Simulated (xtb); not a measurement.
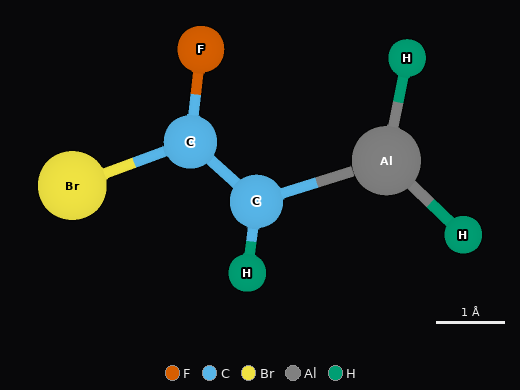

*The input geometry (ball-and-stick view, seen on its broad side). Sticks mark near contacts.*

**Geometry relaxation, with input and output: C2H3AlBrF (part 1 of 3)**

System: C2H3AlBrF, SMILES FC(Br)=[CH][AlH2].
Method: GFN2-xTB (xtb 6.7.1).

The geometry: force field.

### The input (geom.xyz)
```
8

F      0.50360    -1.72460     0.97040
C      0.84720    -0.38170     0.97100
Br     2.18790     0.15980     2.17860
C      0.37300     0.52890     0.14640
Al    -1.12090     0.04490    -1.16180
H      0.62830     1.56760     0.17430
H     -1.70880     1.18120    -2.09130
H     -1.61810    -1.43310    -1.24330
```

Launch command:
```bash
xtb -c 0 --opt --json --parallel 1 -- geom.xyz > geom.out
```

### What the program printed
```
* xtb version 6.7.1
   ID    Z sym.   atoms
    1    9 F      1
    2    6 C      2, 4
    3   35 Br     3
    4   13 Al     5
    5    1 H      6-8

           -------------------------------------------------
          |                Calculation Setup                |
           -------------------------------------------------

          program call               : xtb -c 0 --opt --json --parallel 1 -- geom.xyz
          coordinate file            : geom.xyz
          omp threads                :                     1

           -------------------------------------------------
          |                 G F N 2 - x T B                 |
           -------------------------------------------------

      * Hamiltonian:
        H0-scaling (s, p, d)           1.850000    2.230000    2.230000
        zeta-weighting                 0.500000
      * Dispersion:
        s8                             2.700000
        a1                             0.520000
        a2                             5.000000
        s9                             5.000000
      * Repulsion:
        kExp                           1.500000    1.000000
        rExp                           1.000000
      * Coulomb:
        alpha                          2.000000
        third order                    shell-resolved
        anisotropic                    true
        a3                             3.000000
        a5                             4.000000
        cn-shift                       1.200000
        cn-exp                         4.000000
        max-rad                        5.000000

          ...................................................
          :                      SETUP                      :
          :.................................................:
          :  # basis functions                  35          :
          :  # atomic orbitals                  33          :
          :  # shells                           15          :
          :  # electrons                        28          :
          :  max. iterations                   250          :
          :  Hamiltonian                  GFN2-xTB          :
          :  restarted?                      false          :
          :  GBSA solvation                  false          :
          :  PC potential                    false          :
          :  electronic temp.          300.0000000     K    :
          :  accuracy                    1.0000000          :
          :  -> integral cutoff          0.2500000E+02      :
          :  -> integral neglect         0.1000000E-07      :
          :  -> SCF convergence          0.1000000E-05 Eh   :
          :  -> wf. convergence          0.1000000E-03 e    :
          :  Broyden damping             0.4000000          :
          :  net charge                          0          :
          :  unpaired electrons                  0          :
          ...................................................

 iter      E             dE          RMSdq      gap      omega  full diag
   1    -15.6002131 -0.156002E+02  0.181E+01    3.59       0.0  T
   2    -15.6726838 -0.724708E-01  0.127E+01    3.37       1.0  T
   3    -15.5919723  0.807116E-01  0.710E+00    3.97       1.0  T
   4    -15.7301551 -0.138183E+00  0.164E+00    3.51       1.0  T
   5    -15.7423062 -0.121511E-01  0.129E+00    3.71       1.0  T
   6    -15.7448186 -0.251237E-02  0.546E-01    3.69       1.0  T
   7    -15.7449561 -0.137495E-03  0.279E-01    3.70       1.0  T
   8    -15.7450138 -0.577109E-04  0.162E-01    3.70       1.0  T
   9    -15.7450534 -0.396275E-04  0.747E-02    3.70       1.0  T
  10    -15.7450595 -0.605908E-05  0.403E-02    3.70       1.0  T
  11    -15.7450612 -0.174769E-05  0.945E-03    3.70       3.7  T
  12    -15.7450613 -0.103790E-06  0.216E-03    3.70      16.3  T
  13    -15.7450613 -0.475544E-08  0.107E-03    3.70      32.9  T
  14    -15.7450613 -0.163118E-08  0.198E-04    3.70     178.8  T
  15    -15.7450613 -0.163585E-10  0.836E-05    3.70     423.0  T

   *** convergence criteria satisfied after 15 iterations ***

         #    Occupation            Energy/Eh            Energy/eV
      -------------------------------------------------------------
         1        2.0000           -0.8565982             -23.3092
       ...           ...                  ...                  ...
         8        2.0000           -0.5155208             -14.0280
         9        2.0000           -0.5001420             -13.6096
        10        2.0000           -0.4727072             -12.8630
        11        2.0000           -0.4422048             -12.0330
        12        2.0000           -0.4297191             -11.6933
        13        2.0000           -0.4235850             -11.5263
        14        2.0000           -0.4172216             -11.3532 (HOMO)
        15                         -0.2812171              -7.6523 (LUMO)
        16                         -0.2494740              -6.7885
        17                         -0.2256231              -6.1395
        18                         -0.2227994              -6.0627
        19                         -0.2019020              -5.4940
       ...                                ...                  ...
        33                          0.8919842              24.2721
      -------------------------------------------------------------
                  HL-Gap            0.1360045 Eh            3.7009 eV
             Fermi-level           -0.3492194 Eh           -9.5027 eV

 SCC (total)                   0 d,  0 h,  0 min,  0.010 sec
 SCC setup                      ...        0 min,  0.000 sec (  0.861%)
 Dispersion                     ...        0 min,  0.000 sec (  0.432%)
 classical contributions        ...        0 min,  0.000 sec (  0.174%)
 integral evaluation            ...        0 min,  0.001 sec ( 12.849%)
 iterations                     ...        0 min,  0.006 sec ( 58.762%)
 molecular gradient             ...        0 min,  0.003 sec ( 25.564%)
 printout                       ...        0 min,  0.000 sec (  1.231%)

         :::::::::::::::::::::::::::::::::::::::::::::::::::::
         ::                     SUMMARY                     ::
         :::::::::::::::::::::::::::::::::::::::::::::::::::::
         :: total energy             -15.639433885742 Eh    ::
         :: gradient norm              0.069193815556 Eh/a0 ::
         :: HOMO-LUMO gap              3.700871101094 eV    ::
         ::.................................................::
         :: SCC energy               -15.745061337717 Eh    ::
         :: -> isotropic ES            0.038517684892 Eh    ::
         :: -> anisotropic ES          0.005537230704 Eh    ::
         :: -> anisotropic XC         -0.011134277531 Eh    ::
         :: -> dispersion             -0.005051659966 Eh    ::
         :: repulsion energy           0.105627451975 Eh    ::
         :: add. restraining           0.000000000000 Eh    ::
         :: total charge              -0.000000000000 e     ::
         :::::::::::::::::::::::::::::::::::::::::::::::::::::

      -----------------------------------------------------------
     |                   =====================                   |
     |                        A N C O P T                        |
     |                   =====================                   |
     |               Approximate Normal Coordinate               |
     |                Rational Function Optimizer                |
      -----------------------------------------------------------
      -----------------------------------------------------------
     |                   =====================                   |
     |                        A N C O P T                        |
     |                   =====================                   |
     |               Approximate Normal Coordinate               |
     |                Rational Function Optimizer                |
      -----------------------------------------------------------

          ...................................................
          :                      SETUP                      :
          :.................................................:
          :   optimization level            normal          :
          :   max. optcycles                   200          :
          :   ANC micro-cycles                  20          :
          :   degrees of freedom                18          :
          :.................................................:
          :   RF solver                   davidson          :
          :   write xtbopt.log                true          :
          :   linear?                        false          :
          :   energy convergence         0.5000000E-05 Eh   :
          :   grad. convergence          0.1000000E-02 Eh/α :
          :   maxmium RF displ.          1.0000000          :
          :   Hlow (freq-cutoff)         0.1000000E-01      :
          :   Hmax (freq-cutoff)         5.0000000          :
          :   S6 in model hess.         20.0000000          :
          ...................................................

generating ANC from exact Hessian ...
Using Lindh-Hessian (1995)
 Shifting diagonal of input Hessian by    9.1834747464083193E-003
 Lowest  eigenvalues of input Hessian
    0.000000    0.000000    0.000000    0.000000    0.000000    0.000000
    0.010000    0.010267    0.012071    0.012433    0.017293    0.023535
    0.036257    0.052463    0.054409    0.095864    0.145857    0.237843
 Highest eigenvalues
    0.328224    0.412318    0.509187    1.023585    1.310359    1.855913

........................................................................
.............................. CYCLE    1 ..............................
........................................................................

 iter      E             dE          RMSdq      gap      omega  full diag
   1    -15.7450613 -0.157451E+02  0.526E-05    3.70       0.0  T
   2    -15.7450613 -0.167688E-11  0.354E-05    3.70     999.1  T
   3    -15.7450613 -0.767386E-12  0.285E-05    3.70    1242.3  T
     SCC iter.                  ...        0 min,  0.001 sec
     gradient                   ...        0 min,  0.002 sec
 * total energy  :   -15.6394339 Eh     change       -0.8178347E-11 Eh
   gradient norm :     0.0691938 Eh/α   predicted     0.0000000E+00 (-100.00%)
   displ. norm   :     0.3491434 α      lambda       -0.1369120E-01
   maximum displ.:     0.2042532 α      in ANC's #9, #6, #12, ...

........................................................................
.............................. CYCLE    2 ..............................
........................................................................

 iter      E             dE          RMSdq      gap      omega  full diag
   1    -15.7533902 -0.157534E+02  0.121E+00    3.86       0.0  T
   2    -15.7538301 -0.439884E-03  0.748E-01    3.84       1.0  T
   3    -15.7536974  0.132750E-03  0.343E-01    3.85       1.0  T
   4    -15.7536895  0.784332E-05  0.250E-01    3.83       1.0  T
   5    -15.7539016 -0.212082E-03  0.907E-02    3.84       1.0  T
   6    -15.7539108 -0.916109E-05  0.516E-02    3.84       1.0  T
   7    -15.7539130 -0.221843E-05  0.289E-02    3.84       1.2  T
   8    -15.7539138 -0.806732E-06  0.200E-02    3.84       1.8  T
   9    -15.7539143 -0.455747E-06  0.615E-03    3.84       5.7  T
  10    -15.7539143 -0.293503E-07  0.145E-03    3.84      24.4  T
  11    -15.7539143 -0.162611E-08  0.504E-04    3.84      70.1  T
  12    -15.7539143 -0.135849E-09  0.238E-04    3.84     148.6  T
     SCC iter.                  ...        0 min,  0.004 sec
     gradient                   ...        0 min,  0.002 sec
 * total energy  :   -15.6479719 Eh     change       -0.8538033E-02 Eh
   gradient norm :     0.0281083 Eh/α   predicted    -0.7680087E-02 ( -10.05%)
   displ. norm   :     0.4402578 α      lambda       -0.6252007E-02
   maximum displ.:     0.2837947 α      in ANC's #3, #2, #6, ...

........................................................................
.............................. CYCLE    3 ..............................
........................................................................

 iter      E             dE          RMSdq      gap      omega  full diag
   1    -15.7522076 -0.157522E+02  0.255E+00    3.90       0.0  T
   2    -15.7557600 -0.355236E-02  0.121E+00    3.78       1.0  T
   3    -15.7556391  0.120926E-03  0.677E-01    3.75       1.0  T
   4    -15.7546766  0.962411E-03  0.444E-01    3.72       1.0  T
   5    -15.7559109 -0.123423E-02  0.604E-02    3.73       1.0  T
   6    -15.7559128 -0.194876E-05  0.234E-02    3.74       1.5  T
   7    -15.7559132 -0.344532E-06  0.159E-02    3.74       2.2  T
   8    -15.7559134 -0.239956E-06  0.941E-03    3.74       3.8  T
   9    -15.7559135 -0.965274E-07  0.556E-03    3.74       6.4  T
  10    -15.7559135 -0.368040E-07  0.197E-03    3.74      17.9  T
  11    -15.7559135 -0.200813E-08  0.814E-04    3.74      43.4  T
  12    -15.7559135 -0.802929E-09  0.354E-04    3.74      99.8  T
     SCC iter.                  ...        0 min,  0.004 sec
     gradient                   ...        0 min,  0.002 sec
 * total energy  :   -15.6464302 Eh     change        0.1541714E-02 Eh
   gradient norm :     0.0258125 Eh/α   predicted    -0.3731904E-02 (-342.06%)
   displ. norm   :     0.3262965 α      lambda       -0.6480592E-02
   maximum displ.:     0.3075733 α      in ANC's #3, #2, #8, ...

........................................................................
.............................. CYCLE    4 ..............................
........................................................................

 iter      E             dE          RMSdq      gap      omega  full diag
   1    -15.7572559 -0.157573E+02  0.209E+00    3.83       0.0  T
   2    -15.7600864 -0.283050E-02  0.930E-01    3.86       1.0  T
   3    -15.7601261 -0.397108E-04  0.520E-01    3.86       1.0  T
   4    -15.7601061  0.199550E-04  0.153E-01    3.86       1.0  T
   5    -15.7601345 -0.284328E-04  0.378E-02    3.86       1.0  T
   6    -15.7601344  0.144925E-06  0.112E-02    3.86       3.2  T
   7    -15.7601345 -0.135941E-06  0.740E-03    3.86       4.8  T
   8    -15.7601347 -0.184817E-06  0.433E-03    3.86       8.2  T
   9    -15.7601347 -0.146976E-07  0.277E-03    3.86      12.8  T
  10    -15.7601347 -0.948606E-08  0.131E-03    3.86      27.0  T
  11    -15.7601347 -0.205365E-08  0.289E-04    3.86     122.4  T
  12    -15.7601347 -0.637765E-10  0.168E-04    3.86     209.9  T
     SCC iter.                  ...        0 min,  0.004 sec
     gradient                   ...        0 min,  0.002 sec
 * total energy  :   -15.6492602 Eh     change       -0.2830012E-02 Eh
   gradient norm :     0.0139526 Eh/α   predicted    -0.3585290E-02 (  26.69%)
   displ. norm   :     0.2582738 α      lambda       -0.2460733E-02
   maximum displ.:     0.1928756 α      in ANC's #7, #8, #3, ...

........................................................................
.............................. CYCLE    5 ..............................
........................................................................
```

The xtb run behind this (8 atoms in its input) took 0.15 s (wall time) on one thread of Intel Xeon Platinum 8259CL (Skylake/Cascade Lake). The host was shared with other jobs.
